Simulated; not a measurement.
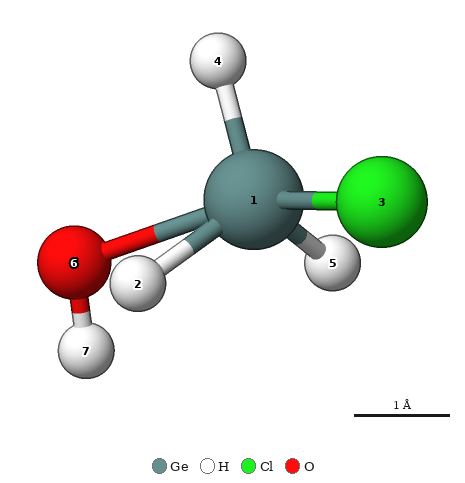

Fig. 1: The input geometry (ball-and-stick view, seen at a tilt; atoms are numbered from 1 in the order of the input). Sticks mark near contacts.

## GeH$_{4}$ClO: molecular dynamics (part 1 of 3)

The run: molecular dynamics of GeH$_{4}$ClO, multiplicity 2. Method and program: UKS r2SCANh-D4/def2-SVP.

It belongs to a series of runs on one base structure; here: dynamics from the highest image of the converged band. Figures and captions count atoms from 1; the log counts them from 0 in places.

Input file
```yaml
crystal:
  periodic: [false, false, false]
  atoms:
    - { symbol: Ge, position_ang: [-0.000735, -0.032638, 0.38084] }
    - { symbol: H, position_ang: [0.85476, 0.156661, 1.752281] }
    - { symbol: Cl, position_ang: [1.664642, -0.023233, -1.063199] }
    - { symbol: H, position_ang: [-0.827971, 1.195324, 0.038383] }
    - { symbol: H, position_ang: [-0.640699, -1.402011, 0.172354] }
    - { symbol: O, position_ang: [-0.55026, 0.092032, 2.461899] }
    - { symbol: H, position_ang: [-0.380637, -0.787234, 2.842843] }
magnetization:
  spin_polarized: true
  initial_magnetization: 1
basis:
  gaussian: { orbitals: def2-SVP }
hamiltonian:
  xc: r2scanh
  dispersion: d4
md:
  timestep: 0.5
  n_steps: 200
  ensemble: nve
  temperature: 100.0
  initial_velocities: maxwell_boltzmann
  seed: 9436
```

Launched with:
```bash
dft run input.yaml --threads 4 --pin off --max-ram 5120MiB --backend cpu --events-out ev --progress --plain --runs-dir out
```

Log
```
Engine: dft, aarch64-unknown-linux-gnu
Functional definition: r2SCANh
  parameter a = 0.1
  parameter k0 = 0.174
  parameter k1 = 0.065
  parameter a1 = 4.9479
  exchange = (1 - a)*r2scan_x(k0 = k0, k1 = k1, a1 = a1) + a*exact_x
  correlation = r2scan_c
871 factors; integrals over basis functions are off by at most 3.1e-4 eV
mean field evaluation 1: about -71132.2176 eV, gradient 3.4e1 eV
mean field evaluation 2: about -71104.2356 eV, gradient 8.4e1 eV
mean field evaluation 4: about -71136.5190 eV, gradient 4.5e0 eV
mean field evaluation 8: about -71136.6143 eV, gradient 1.5e-1 eV
mean field evaluation 16: about -71136.6144 eV, gradient 1.0e-4 eV
mean field -71136.61440197 eV, -2614.2223611432 hartree, gradient 3.3e-5 eV, S^2 0.756057; 0 other end points of the search recorded, 0 dependent functions left out
the calculation of the forces begins
reference -71136.61441034 eV, -2614.2223614508 hartree; 31, 30 occupied and 53, 54 virtual orbitals, 871 factors
md step     0: t =     0.00 fs  T =   100.0 K  F+E_penalty+E_count = -71136.64286288 eV  E_kin = 0.064630 eV  conserved = -71136.57823288 eV  (32 SCF iters)
these checks for a lower state are left out or cut short: starts, cluster_reference, orbital_swaps, neighbouring_geometries, increment
871 factors; integrals over basis functions are off by at most 3.1e-4 eV
mean field -71136.61048149 eV, -2614.2222170683 hartree, gradient 1.8e-5 eV, S^2 0.756027; 0 other end points of the search recorded, 0 dependent functions left out
the calculation of the forces begins
reference -71136.61048985 eV, -2614.2222173754 hartree; 31, 30 occupied and 53, 54 virtual orbitals, 871 factors
md step     1: t =     0.50 fs  T =    94.0 K  F+E_penalty+E_count = -71136.63894136 eV  E_kin = 0.060773 eV  conserved = -71136.57816886 eV  (35 SCF iters)
[... from here on the SCF iterations and repeated set-up lines of each step are left out, up to the last step ...]
md step     2: t =     1.00 fs  T =    77.9 K  F+E_penalty+E_count = -71136.62824191 eV  E_kin = 0.050353 eV  conserved = -71136.57788876 eV  (36 SCF iters)
md step     3: t =     1.50 fs  T =    58.4 K  F+E_penalty+E_count = -71136.61523597 eV  E_kin = 0.037713 eV  conserved = -71136.57752255 eV  (36 SCF iters)
md step     4: t =     2.00 fs  T =    43.8 K  F+E_penalty+E_count = -71136.60560432 eV  E_kin = 0.028322 eV  conserved = -71136.57728282 eV  (29 SCF iters)
md step     5: t =     2.50 fs  T =    39.8 K  F+E_penalty+E_count = -71136.60303664 eV  E_kin = 0.025725 eV  conserved = -71136.57731146 eV  (28 SCF iters)
md step     6: t =     3.00 fs  T =    45.7 K  F+E_penalty+E_count = -71136.60713025 eV  E_kin = 0.029567 eV  conserved = -71136.57756284 eV  (29 SCF iters)
md step     7: t =     3.50 fs  T =    56.0 K  F+E_penalty+E_count = -71136.61405137 eV  E_kin = 0.036200 eV  conserved = -71136.57785158 eV  (36 SCF iters)
md step     8: t =     4.00 fs  T =    63.9 K  F+E_penalty+E_count = -71136.61928537 eV  E_kin = 0.041278 eV  conserved = -71136.57800786 eV  (36 SCF iters)
md step     9: t =     4.50 fs  T =    65.4 K  F+E_penalty+E_count = -71136.62024241 eV  E_kin = 0.042262 eV  conserved = -71136.57798004 eV  (35 SCF iters)
md step    10: t =     5.00 fs  T =    60.9 K  F+E_penalty+E_count = -71136.61715148 eV  E_kin = 0.039328 eV  conserved = -71136.57782345 eV  (35 SCF iters)
md step    11: t =     5.50 fs  T =    53.6 K  F+E_penalty+E_count = -71136.61230260 eV  E_kin = 0.034669 eV  conserved = -71136.57763405 eV  (35 SCF iters)
md step    12: t =     6.00 fs  T =    48.1 K  F+E_penalty+E_count = -71136.60858279 eV  E_kin = 0.031088 eV  conserved = -71136.57749508 eV  (28 SCF iters)
md step    13: t =     6.50 fs  T =    47.5 K  F+E_penalty+E_count = -71136.60814141 eV  E_kin = 0.030685 eV  conserved = -71136.57745664 eV  (28 SCF iters)
md step    14: t =     7.00 fs  T =    52.6 K  F+E_penalty+E_count = -71136.61156046 eV  E_kin = 0.034027 eV  conserved = -71136.57753352 eV  (28 SCF iters)
md step    15: t =     7.50 fs  T =    61.7 K  F+E_penalty+E_count = -71136.61760333 eV  E_kin = 0.039896 eV  conserved = -71136.57770708 eV  (29 SCF iters)
md step    16: t =     8.00 fs  T =    70.6 K  F+E_penalty+E_count = -71136.62353573 eV  E_kin = 0.045613 eV  conserved = -71136.57792245 eV  (36 SCF iters)
md step    17: t =     8.50 fs  T =    74.2 K  F+E_penalty+E_count = -71136.62603457 eV  E_kin = 0.047944 eV  conserved = -71136.57809101 eV  (36 SCF iters)
md step    18: t =     9.00 fs  T =    68.8 K  F+E_penalty+E_count = -71136.62260847 eV  E_kin = 0.044497 eV  conserved = -71136.57811190 eV  (35 SCF iters)
md step    19: t =     9.50 fs  T =    54.5 K  F+E_penalty+E_count = -71136.61313669 eV  E_kin = 0.035210 eV  conserved = -71136.57792717 eV  (33 SCF iters)
md step    20: t =    10.00 fs  T =    35.7 K  F+E_penalty+E_count = -71136.60066386 eV  E_kin = 0.023073 eV  conserved = -71136.57759053 eV  (36 SCF iters)
md step    21: t =    10.50 fs  T =    20.4 K  F+E_penalty+E_count = -71136.59047403 eV  E_kin = 0.013196 eV  conserved = -71136.57727796 eV  (29 SCF iters)
md step    22: t =    11.00 fs  T =    15.8 K  F+E_penalty+E_count = -71136.58737331 eV  E_kin = 0.010186 eV  conserved = -71136.57718729 eV  (29 SCF iters)
md step    23: t =    11.50 fs  T =    23.8 K  F+E_penalty+E_count = -71136.59274637 eV  E_kin = 0.015368 eV  conserved = -71136.57737853 eV  (27 SCF iters)
md step    24: t =    12.00 fs  T =    40.2 K  F+E_penalty+E_count = -71136.60367313 eV  E_kin = 0.025952 eV  conserved = -71136.57772137 eV  (29 SCF iters)
md step    25: t =    12.50 fs  T =    57.0 K  F+E_penalty+E_count = -71136.61485135 eV  E_kin = 0.036843 eV  conserved = -71136.57800803 eV  (35 SCF iters)
md step    26: t =    13.00 fs  T =    67.5 K  F+E_penalty+E_count = -71136.62171997 eV  E_kin = 0.043613 eV  conserved = -71136.57810685 eV  (36 SCF iters)
md step    27: t =    13.50 fs  T =    68.9 K  F+E_penalty+E_count = -71136.62254088 eV  E_kin = 0.044525 eV  conserved = -71136.57801604 eV  (36 SCF iters)
md step    28: t =    14.00 fs  T =    63.0 K  F+E_penalty+E_count = -71136.61853955 eV  E_kin = 0.040720 eV  conserved = -71136.57781964 eV  (36 SCF iters)
md step    29: t =    14.50 fs  T =    54.2 K  F+E_penalty+E_count = -71136.61267950 eV  E_kin = 0.035061 eV  conserved = -71136.57761817 eV  (36 SCF iters)
md step    30: t =    15.00 fs  T =    47.4 K  F+E_penalty+E_count = -71136.60809477 eV  E_kin = 0.030607 eV  conserved = -71136.57748736 eV  (30 SCF iters)
md step    31: t =    15.50 fs  T =    45.5 K  F+E_penalty+E_count = -71136.60686056 eV  E_kin = 0.029395 eV  conserved = -71136.57746599 eV  (30 SCF iters)
md step    32: t =    16.00 fs  T =    49.2 K  F+E_penalty+E_count = -71136.60933988 eV  E_kin = 0.031782 eV  conserved = -71136.57755750 eV  (30 SCF iters)
md step    33: t =    16.50 fs  T =    56.3 K  F+E_penalty+E_count = -71136.61411976 eV  E_kin = 0.036388 eV  conserved = -71136.57773136 eV  (29 SCF iters)
md step    34: t =    17.00 fs  T =    62.8 K  F+E_penalty+E_count = -71136.61852407 eV  E_kin = 0.040603 eV  conserved = -71136.57792155 eV  (35 SCF iters)
md step    35: t =    17.50 fs  T =    64.5 K  F+E_penalty+E_count = -71136.61969211 eV  E_kin = 0.041658 eV  conserved = -71136.57803459 eV  (36 SCF iters)
md step    36: t =    18.00 fs  T =    58.9 K  F+E_penalty+E_count = -71136.61604966 eV  E_kin = 0.038067 eV  conserved = -71136.57798308 eV  (35 SCF iters)
md step    37: t =    18.50 fs  T =    47.7 K  F+E_penalty+E_count = -71136.60860525 eV  E_kin = 0.030856 eV  conserved = -71136.57774971 eV  (35 SCF iters)
md step    38: t =    19.00 fs  T =    36.6 K  F+E_penalty+E_count = -71136.60110539 eV  E_kin = 0.023664 eV  conserved = -71136.57744091 eV  (29 SCF iters)
md step    39: t =    19.50 fs  T =    32.6 K  F+E_penalty+E_count = -71136.59832749 eV  E_kin = 0.021073 eV  conserved = -71136.57725432 eV  (30 SCF iters)
md step    40: t =    20.00 fs  T =    39.9 K  F+E_penalty+E_count = -71136.60310025 eV  E_kin = 0.025764 eV  conserved = -71136.57733657 eV  (32 SCF iters)
md step    41: t =    20.50 fs  T =    56.5 K  F+E_penalty+E_count = -71136.61414149 eV  E_kin = 0.036489 eV  conserved = -71136.57765292 eV  (30 SCF iters)
md step    42: t =    21.00 fs  T =    75.1 K  F+E_penalty+E_count = -71136.62657729 eV  E_kin = 0.048566 eV  conserved = -71136.57801127 eV  (36 SCF iters)
md step    43: t =    21.50 fs  T =    87.5 K  F+E_penalty+E_count = -71136.63479867 eV  E_kin = 0.056583 eV  conserved = -71136.57821616 eV  (36 SCF iters)
md step    44: t =    22.00 fs  T =    88.6 K  F+E_penalty+E_count = -71136.63544493 eV  E_kin = 0.057253 eV  conserved = -71136.57819201 eV  (36 SCF iters)
md step    45: t =    22.50 fs  T =    78.4 K  F+E_penalty+E_count = -71136.62865952 eV  E_kin = 0.050671 eV  conserved = -71136.57798894 eV  (36 SCF iters)
md step    46: t =    23.00 fs  T =    61.4 K  F+E_penalty+E_count = -71136.61742784 eV  E_kin = 0.039712 eV  conserved = -71136.57771592 eV  (36 SCF iters)
md step    47: t =    23.50 fs  T =    44.0 K  F+E_penalty+E_count = -71136.60592807 eV  E_kin = 0.028450 eV  conserved = -71136.57747804 eV  (29 SCF iters)
md step    48: t =    24.00 fs  T =    31.7 K  F+E_penalty+E_count = -71136.59786458 eV  E_kin = 0.020518 eV  conserved = -71136.57734672 eV  (28 SCF iters)
md step    49: t =    24.50 fs  T =    27.8 K  F+E_penalty+E_count = -71136.59529965 eV  E_kin = 0.017946 eV  conserved = -71136.57735359 eV  (30 SCF iters)
md step    50: t =    25.00 fs  T =    31.9 K  F+E_penalty+E_count = -71136.59812845 eV  E_kin = 0.020638 eV  conserved = -71136.57749069 eV  (30 SCF iters)
md step    51: t =    25.50 fs  T =    41.0 K  F+E_penalty+E_count = -71136.60420946 eV  E_kin = 0.026499 eV  conserved = -71136.57771093 eV  (29 SCF iters)
md step    52: t =    26.00 fs  T =    49.9 K  F+E_penalty+E_count = -71136.61014981 eV  E_kin = 0.032222 eV  conserved = -71136.57792796 eV  (36 SCF iters)
md step    53: t =    26.50 fs  T =    53.6 K  F+E_penalty+E_count = -71136.61269137 eV  E_kin = 0.034657 eV  conserved = -71136.57803482 eV  (33 SCF iters)
md step    54: t =    27.00 fs  T =    50.1 K  F+E_penalty+E_count = -71136.61036392 eV  E_kin = 0.032411 eV  conserved = -71136.57795270 eV  (35 SCF iters)
md step    55: t =    27.50 fs  T =    41.7 K  F+E_penalty+E_count = -71136.60461935 eV  E_kin = 0.026918 eV  conserved = -71136.57770087 eV  (36 SCF iters)
md step    56: t =    28.00 fs  T =    34.0 K  F+E_penalty+E_count = -71136.59942780 eV  E_kin = 0.022000 eV  conserved = -71136.57742765 eV  (29 SCF iters)
md step    57: t =    28.50 fs  T =    33.5 K  F+E_penalty+E_count = -71136.59898224 eV  E_kin = 0.021652 eV  conserved = -71136.57733027 eV  (29 SCF iters)
md step    58: t =    29.00 fs  T =    42.2 K  F+E_penalty+E_count = -71136.60475329 eV  E_kin = 0.027255 eV  conserved = -71136.57749855 eV  (28 SCF iters)
md step    59: t =    29.50 fs  T =    56.2 K  F+E_penalty+E_count = -71136.61417480 eV  E_kin = 0.036344 eV  conserved = -71136.57783068 eV  (36 SCF iters)
md step    60: t =    30.00 fs  T =    68.1 K  F+E_penalty+E_count = -71136.62214871 eV  E_kin = 0.044030 eV  conserved = -71136.57811874 eV  (33 SCF iters)
md step    61: t =    30.50 fs  T =    71.1 K  F+E_penalty+E_count = -71136.62415527 eV  E_kin = 0.045947 eV  conserved = -71136.57820834 eV  (36 SCF iters)
md step    62: t =    31.00 fs  T =    62.8 K  F+E_penalty+E_count = -71136.61865246 eV  E_kin = 0.040575 eV  conserved = -71136.57807752 eV  (35 SCF iters)
md step    63: t =    31.50 fs  T =    46.0 K  F+E_penalty+E_count = -71136.60750777 eV  E_kin = 0.029698 eV  conserved = -71136.57780979 eV  (36 SCF iters)
md step    64: t =    32.00 fs  T =    26.7 K  F+E_penalty+E_count = -71136.59479196 eV  E_kin = 0.017270 eV  conserved = -71136.57752201 eV  (35 SCF iters)
md step    65: t =    32.50 fs  T =    11.8 K  F+E_penalty+E_count = -71136.58497051 eV  E_kin = 0.007657 eV  conserved = -71136.57731384 eV  (28 SCF iters)
md step    66: t =    33.00 fs  T =     6.3 K  F+E_penalty+E_count = -71136.58130856 eV  E_kin = 0.004062 eV  conserved = -71136.57724617 eV  (29 SCF iters)
md step    67: t =    33.50 fs  T =    11.7 K  F+E_penalty+E_count = -71136.58487151 eV  E_kin = 0.007534 eV  conserved = -71136.57733715 eV  (28 SCF iters)
md step    68: t =    34.00 fs  T =    25.8 K  F+E_penalty+E_count = -71136.59422920 eV  E_kin = 0.016669 eV  conserved = -71136.57756068 eV  (29 SCF iters)
md step    69: t =    34.50 fs  T =    43.4 K  F+E_penalty+E_count = -71136.60589542 eV  E_kin = 0.028051 eV  conserved = -71136.57784481 eV  (36 SCF iters)
md step    70: t =    35.00 fs  T =    57.9 K  F+E_penalty+E_count = -71136.61550070 eV  E_kin = 0.037421 eV  conserved = -71136.57807981 eV  (35 SCF iters)
md step    71: t =    35.50 fs  T =    64.0 K  F+E_penalty+E_count = -71136.61952867 eV  E_kin = 0.041378 eV  conserved = -71136.57815036 eV  (34 SCF iters)
md step    72: t =    36.00 fs  T =    60.4 K  F+E_penalty+E_count = -71136.61706365 eV  E_kin = 0.039063 eV  conserved = -71136.57800059 eV  (35 SCF iters)
md step    73: t =    36.50 fs  T =    50.8 K  F+E_penalty+E_count = -71136.61055018 eV  E_kin = 0.032850 eV  conserved = -71136.57770007 eV  (35 SCF iters)
md step    74: t =    37.00 fs  T =    42.1 K  F+E_penalty+E_count = -71136.60463913 eV  E_kin = 0.027202 eV  conserved = -71136.57743666 eV  (28 SCF iters)
md step    75: t =    37.50 fs  T =    40.1 K  F+E_penalty+E_count = -71136.60333516 eV  E_kin = 0.025943 eV  conserved = -71136.57739178 eV  (29 SCF iters)
md step    76: t =    38.00 fs  T =    46.0 K  F+E_penalty+E_count = -71136.60730851 eV  E_kin = 0.029719 eV  conserved = -71136.57758995 eV  (29 SCF iters)
md step    77: t =    38.50 fs  T =    55.2 K  F+E_penalty+E_count = -71136.61353178 eV  E_kin = 0.035652 eV  conserved = -71136.57787976 eV  (36 SCF iters)
md step    78: t =    39.00 fs  T =    61.0 K  F+E_penalty+E_count = -71136.61751263 eV  E_kin = 0.039446 eV  conserved = -71136.57806689 eV  (34 SCF iters)
md step    79: t =    39.50 fs  T =    59.1 K  F+E_penalty+E_count = -71136.61622381 eV  E_kin = 0.038169 eV  conserved = -71136.57805474 eV  (35 SCF iters)
md step    80: t =    40.00 fs  T =    49.2 K  F+E_penalty+E_count = -71136.60966272 eV  E_kin = 0.031790 eV  conserved = -71136.57787259 eV  (36 SCF iters)
md step    81: t =    40.50 fs  T =    35.4 K  F+E_penalty+E_count = -71136.60050021 eV  E_kin = 0.022879 eV  conserved = -71136.57762109 eV  (33 SCF iters)
md step    82: t =    41.00 fs  T =    23.5 K  F+E_penalty+E_count = -71136.59257645 eV  E_kin = 0.015171 eV  conserved = -71136.57740502 eV  (29 SCF iters)
md step    83: t =    41.50 fs  T =    18.5 K  F+E_penalty+E_count = -71136.58925044 eV  E_kin = 0.011952 eV  conserved = -71136.57729816 eV  (29 SCF iters)
md step    84: t =    42.00 fs  T =    23.0 K  F+E_penalty+E_count = -71136.59219889 eV  E_kin = 0.014865 eV  conserved = -71136.57733383 eV  (28 SCF iters)
md step    85: t =    42.50 fs  T =    36.1 K  F+E_penalty+E_count = -71136.60085740 eV  E_kin = 0.023351 eV  conserved = -71136.57750597 eV  (28 SCF iters)
md step    86: t =    43.00 fs  T =    53.8 K  F+E_penalty+E_count = -71136.61252016 eV  E_kin = 0.034751 eV  conserved = -71136.57776954 eV  (28 SCF iters)
md step    87: t =    43.50 fs  T =    69.7 K  F+E_penalty+E_count = -71136.62309757 eV  E_kin = 0.045059 eV  conserved = -71136.57803846 eV  (34 SCF iters)
md step    88: t =    44.00 fs  T =    77.8 K  F+E_penalty+E_count = -71136.62850587 eV  E_kin = 0.050306 eV  conserved = -71136.57820017 eV  (35 SCF iters)
md step    89: t =    44.50 fs  T =    74.7 K  F+E_penalty+E_count = -71136.62642625 eV  E_kin = 0.048268 eV  conserved = -71136.57815798 eV  (35 SCF iters)
md step    90: t =    45.00 fs  T =    61.6 K  F+E_penalty+E_count = -71136.61773039 eV  E_kin = 0.039828 eV  conserved = -71136.57790238 eV  (35 SCF iters)
md step    91: t =    45.50 fs  T =    44.8 K  F+E_penalty+E_count = -71136.60651339 eV  E_kin = 0.028955 eV  conserved = -71136.57755874 eV  (35 SCF iters)
md step    92: t =    46.00 fs  T =    32.1 K  F+E_penalty+E_count = -71136.59811150 eV  E_kin = 0.020776 eV  conserved = -71136.57733512 eV  (28 SCF iters)
md step    93: t =    46.50 fs  T =    28.8 K  F+E_penalty+E_count = -71136.59597163 eV  E_kin = 0.018602 eV  conserved = -71136.57736928 eV  (29 SCF iters)
md step    94: t =    47.00 fs  T =    34.0 K  F+E_penalty+E_count = -71136.59961230 eV  E_kin = 0.021999 eV  conserved = -71136.57761285 eV  (28 SCF iters)
md step    95: t =    47.50 fs  T =    42.5 K  F+E_penalty+E_count = -71136.60532421 eV  E_kin = 0.027443 eV  conserved = -71136.57788117 eV  (36 SCF iters)
md step    96: t =    48.00 fs  T =    47.8 K  F+E_penalty+E_count = -71136.60891068 eV  E_kin = 0.030902 eV  conserved = -71136.57800909 eV  (35 SCF iters)
md step    97: t =    48.50 fs  T =    46.8 K  F+E_penalty+E_count = -71136.60822183 eV  E_kin = 0.030269 eV  conserved = -71136.57795285 eV  (35 SCF iters)
md step    98: t =    49.00 fs  T =    40.5 K  F+E_penalty+E_count = -71136.60393099 eV  E_kin = 0.026156 eV  conserved = -71136.57777518 eV  (35 SCF iters)
md step    99: t =    49.50 fs  T =    32.6 K  F+E_penalty+E_count = -71136.59865875 eV  E_kin = 0.021081 eV  conserved = -71136.57757734 eV  (36 SCF iters)
md step   100: t =    50.00 fs  T =    27.8 K  F+E_penalty+E_count = -71136.59542875 eV  E_kin = 0.017985 eV  conserved = -71136.57744353 eV  (28 SCF iters)
md step   101: t =    50.50 fs  T =    29.2 K  F+E_penalty+E_count = -71136.59631585 eV  E_kin = 0.018895 eV  conserved = -71136.57742113 eV  (29 SCF iters)
md step   102: t =    51.00 fs  T =    37.3 K  F+E_penalty+E_count = -71136.60165657 eV  E_kin = 0.024137 eV  conserved = -71136.57751996 eV  (31 SCF iters)
md step   103: t =    51.50 fs  T =    49.8 K  F+E_penalty+E_count = -71136.60987302 eV  E_kin = 0.032157 eV  conserved = -71136.57771587 eV  (29 SCF iters)
md step   104: t =    52.00 fs  T =    61.8 K  F+E_penalty+E_count = -71136.61787910 eV  E_kin = 0.039930 eV  conserved = -71136.57794925 eV  (36 SCF iters)
md step   105: t =    52.50 fs  T =    68.0 K  F+E_penalty+E_count = -71136.62206410 eV  E_kin = 0.043936 eV  conserved = -71136.57812841 eV  (36 SCF iters)
md step   106: t =    53.00 fs  T =    64.4 K  F+E_penalty+E_count = -71136.61976441 eV  E_kin = 0.041613 eV  conserved = -71136.57815128 eV  (35 SCF iters)
```

Time and hardware: the r2SCANh-D4/def2-SVP dynamics run behind this (7 atoms in its input) took 9.5 min (wall time) on 4 threads of Arm Neoverse V1, with a peak memory of 0.3 GiB. The host was shared, and the program was a development build.
